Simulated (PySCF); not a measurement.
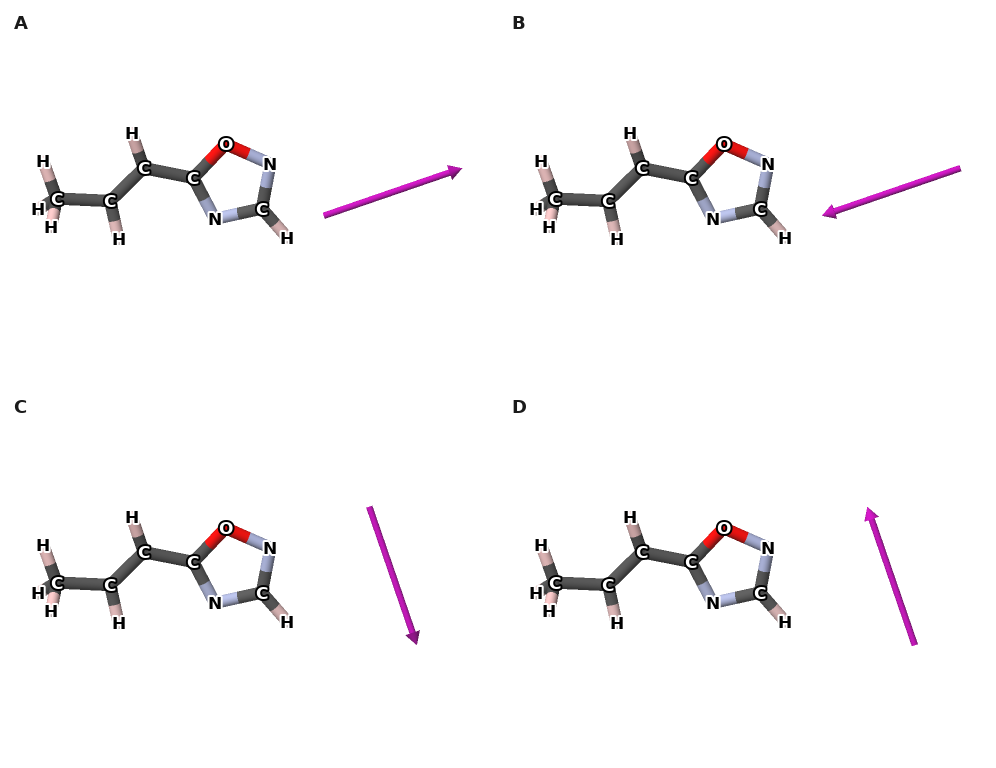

The same molecule four times, each with an arrow. Geometry: a distorted geometry made from a computed GFN2-xTB structure, not a minimum. Level of theory: PBE0/pcSseg-1, gas phase (PySCF 2.14.0).

Which arrow points along the dipole moment, from the negative to the positive end?

Answer. B. The dipole moment is 3.18 D.

The PBE0/pcSseg-1 NMR shielding run behind this (14 atoms in its input) took 16 s on one thread (processor not recorded).
